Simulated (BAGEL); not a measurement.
# CH4BFO2 (SMILES COB(O)F): HF/6-31G(d) (density fitting with qzvpp-jkfit, spherical functions)

Aim: the vertical ionisation energy of CH4BFO2 at HF/6-31G* (density fitting with qzvpp-jkfit, spherical functions), from 2 runs. 

The results are computed with BAGEL 1.2.2.

## 1. The structure to begin with

CH4BFO2 has 9 atoms, charge 0, and is taken as a singlet. SMILES: `COB(O)F`. The coordinates come from a PBE0-D4/def2-TZVP relaxation. This is one conformer, not always the lowest.

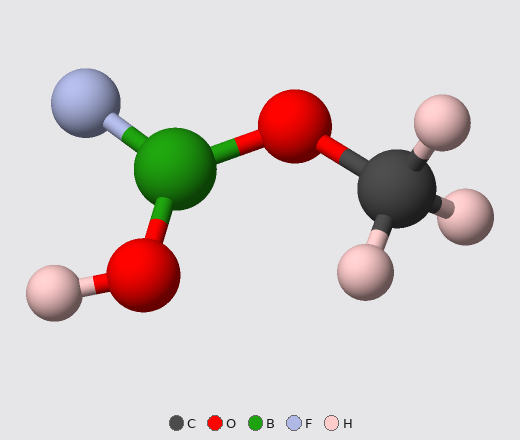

Viewed from a chosen angle; carbon dark grey, oxygen red, boron green, fluorine light blue, hydrogen pink.

## 2. The energy at HF/6-31G(d) (density fitting with qzvpp-jkfit, spherical functions)

The input, calc.json:

```json
{ "bagel" : [

{
  "title" : "molecule",
  "basis" : "6-31gs.json",
  "df_basis" : "qzvpp-jkfit",
  "angstrom" : "true",
  "geometry" : [
    { "atom" : "C", "xyz" : [      -0.649300,       0.491300,      -1.085900 ] },
    { "atom" : "O", "xyz" : [      -0.487000,       0.689600,       0.304600 ] },
    { "atom" : "B", "xyz" : [       0.320400,      -0.085100,       1.049500 ] },
    { "atom" : "O", "xyz" : [       1.040400,      -1.114300,       0.524700 ] },
    { "atom" : "F", "xyz" : [       0.401500,       0.187700,       2.355300 ] },
    { "atom" : "H", "xyz" : [      -1.701500,       0.285200,      -1.291400 ] },
    { "atom" : "H", "xyz" : [      -0.040700,      -0.337700,      -1.451200 ] },
    { "atom" : "H", "xyz" : [      -0.363100,       1.407000,      -1.606600 ] },
    { "atom" : "H", "xyz" : [       1.567700,      -1.570100,       1.184000 ] }
  ]
},

{
  "title" : "hf"
},

{
  "title" : "print",
  "file" : "orbitals.molden",
  "orbitals" : "true"
}

]}
```

The basis set 6-31G* is read from a file made from the Basis Set Exchange's data (not shown).

On the command line:

```console
$ BAGEL_NUM_THREADS=1 BAGEL calc.json > calc.out
```

The program printed:

```text
* using 1 threads per process

  ===============================================================
  ===============================================================

  *** Geometry ***

  { "atom" : "C", "xyz" : [     -1.226999,      0.928422,     -2.052054 ] },
  { "atom" : "O", "xyz" : [     -0.920297,      1.303155,      0.575611 ] },
  { "atom" : "B", "xyz" : [      0.605468,     -0.160816,      1.983268 ] },
  { "atom" : "O", "xyz" : [      1.966071,     -2.105722,      0.991539 ] },
  { "atom" : "F", "xyz" : [      0.758725,      0.354702,      4.450872 ] },
  { "atom" : "H", "xyz" : [     -3.215369,      0.538950,     -2.440392 ] },
  { "atom" : "H", "xyz" : [     -0.076912,     -0.638161,     -2.742371 ] },
  { "atom" : "H", "xyz" : [     -0.686160,      2.658845,     -3.036034 ] },
  { "atom" : "H", "xyz" : [      2.962524,     -2.967059,      2.237436 ] },

  Number of auxiliary basis functions:      453

  Since a DF basis is specified, we compute 2- and 3-index integrals:
    o Being stored without compression. Storage requirement is 0.022 GB

  Number of basis functions:       78
  Number of electrons      :       40

    * METHOD: MOLECULE                             0.20

  *** RHF ***

  === Nuclear Repulsion ===
   174.2211037082

      * DIIS with orbital gradients will be used.

  === RHF iteration (6-31gs.json) ===
      0       -313.94952465          0.02404422           0.06
      1       -314.13459453          0.01394916           0.04
      2       -314.20537963          0.00137356           0.04
      3       -314.20639934          0.00028192           0.05
      4       -314.20643383          0.00009576           0.04
      5       -314.20643860          0.00002464           0.05
      6       -314.20643901          0.00000760           0.04
      7       -314.20643906          0.00000212           0.05
      8       -314.20643907          0.00000088           0.04
      9       -314.20643907          0.00000025           0.05
     10       -314.20643907          0.00000009           0.04
     11       -314.20643907          0.00000004           0.04
     12       -314.20643907          0.00000001           0.05
     13       -314.20643907          0.00000000           0.04
    * SCF iteration converged.

    * Permanent dipole moment:
           (   -0.297833,     0.495953,     0.466084) a.u.

    * METHOD: HF                                   0.80

    * METHOD: PRINT                                0.01

  ===============================================================
```

Run time: 1.2 s. Hardware: 1 thread of Intel Xeon 6975P-C (Granite Rapids), shared host; peak memory 0.1 GiB.

## 3. The doublet cation at the same level

The input, input.json:

```json
{ "bagel" : [

{
  "title" : "molecule",
  "basis" : "6-31gs.json",
  "df_basis" : "qzvpp-jkfit",
  "angstrom" : "true",
  "geometry" : [
    { "atom" : "C", "xyz" : [      -0.649300,       0.491300,      -1.085900 ] },
    { "atom" : "O", "xyz" : [      -0.487000,       0.689600,       0.304600 ] },
    { "atom" : "B", "xyz" : [       0.320400,      -0.085100,       1.049500 ] },
    { "atom" : "O", "xyz" : [       1.040400,      -1.114300,       0.524700 ] },
    { "atom" : "F", "xyz" : [       0.401500,       0.187700,       2.355300 ] },
    { "atom" : "H", "xyz" : [      -1.701500,       0.285200,      -1.291400 ] },
    { "atom" : "H", "xyz" : [      -0.040700,      -0.337700,      -1.451200 ] },
    { "atom" : "H", "xyz" : [      -0.363100,       1.407000,      -1.606600 ] },
    { "atom" : "H", "xyz" : [       1.567700,      -1.570100,       1.184000 ] }
  ]
},

{ "title" : "uhf", "charge" : 1, "nopen" : 1 },

{ "title" : "print", "file" : "orbitals.molden", "orbitals" : "true" }

]}
```

The basis set 6-31G* is read from a file made from the Basis Set Exchange's data (not shown).

On the command line:

```console
$ BAGEL_NUM_THREADS=1 BAGEL input.json > input.out
```

The program printed:

```text
* using 1 threads per process

  ===============================================================
  ===============================================================

  *** Geometry ***

  { "atom" : "C", "xyz" : [     -1.226999,      0.928422,     -2.052054 ] },
  { "atom" : "O", "xyz" : [     -0.920297,      1.303155,      0.575611 ] },
  { "atom" : "B", "xyz" : [      0.605468,     -0.160816,      1.983268 ] },
  { "atom" : "O", "xyz" : [      1.966071,     -2.105722,      0.991539 ] },
  { "atom" : "F", "xyz" : [      0.758725,      0.354702,      4.450872 ] },
  { "atom" : "H", "xyz" : [     -3.215369,      0.538950,     -2.440392 ] },
  { "atom" : "H", "xyz" : [     -0.076912,     -0.638161,     -2.742371 ] },
  { "atom" : "H", "xyz" : [     -0.686160,      2.658845,     -3.036034 ] },
  { "atom" : "H", "xyz" : [      2.962524,     -2.967059,      2.237436 ] },

  Number of auxiliary basis functions:      453

  Since a DF basis is specified, we compute 2- and 3-index integrals:
    o Being stored without compression. Storage requirement is 0.022 GB

  Number of basis functions:       78
  Number of electrons      :       40

    * METHOD: MOLECULE                             0.22

  *** Open-shell HF ***

  === Nuclear Repulsion ===
   174.2211037082

      * DIIS with orbital gradients will be used.

  === UHF iteration (6-31gs.json) ===
      0       -313.51156572          0.04719730           0.09
      1       -313.70409428          0.03001869           0.09
      2       -313.76605605          0.01742953           0.09
      3       -313.80230456          0.00379739           0.09
      4       -313.81104211          0.00282289           0.09
      5       -313.81872100          0.00176274           0.09
      6       -313.82149314          0.00115031           0.10
      7       -313.82176341          0.00031601           0.10
      8       -313.82181372          0.00005799           0.09
      9       -313.82181889          0.00002503           0.10
     10       -313.82182229          0.00001080           0.10
     11       -313.82182329          0.00000530           0.10
     12       -313.82182367          0.00000285           0.10
     13       -313.82182382          0.00000096           0.10
     14       -313.82182383          0.00000053           0.10
     15       -313.82182383          0.00000030           0.10
     16       -313.82182383          0.00000025           0.10
     17       -313.82182383          0.00000017           0.10
     18       -313.82182383          0.00000012           0.10
     19       -313.82182383          0.00000010           0.10
     20       -313.82182383          0.00000009           0.10
     21       -313.82182383          0.00000008           0.09
     22       -313.82182383          0.00000007           0.10
     23       -313.82182383          0.00000005           0.10
     24       -313.82182383          0.00000003           0.10
     25       -313.82182383          0.00000002           0.09
     26       -313.82182383          0.00000002           0.09
     27       -313.82182383          0.00000001           0.10
     28       -313.82182383          0.00000001           0.10
    * SCF iteration converged.

    * S^2 (UHF) is 0.7619

    * Permanent dipole moment:
           (    0.498992,    -0.180171,     1.499107) a.u.

    * METHOD: UHF                                  2.94

    * METHOD: PRINT                                0.01

  ===============================================================
```

Wall time 3.6 s (1 thread of Intel Xeon 6975P-C (Granite Rapids), shared host); peak memory 0.1 GiB.

## 4. What came out

Level: HF/6-31G* (density fitting with qzvpp-jkfit, spherical functions).

```
                                          quantity          value
                     singlet CH4BFO2: total energy  -314.20644 Eh
                    singlet CH4BFO2: dipole moment         1.89 D
                      singlet CH4BFO2: HOMO energy      -12.67 eV
                      singlet CH4BFO2: LUMO energy        5.95 eV
                    singlet CH4BFO2: HOMO–LUMO gap       18.62 eV
                      doublet cation: total energy  -313.82182 Eh
                              doublet cation: ⟨S²⟩          0.762
vertical ionisation energy (to the doublet cation)      10.466 eV
```

Removing an electron at fixed nuclei costs 10.47 eV (241 kcal/mol). −ε(HOMO) before ionisation, 12.67 eV, is 2.20 eV above this ionisation energy.
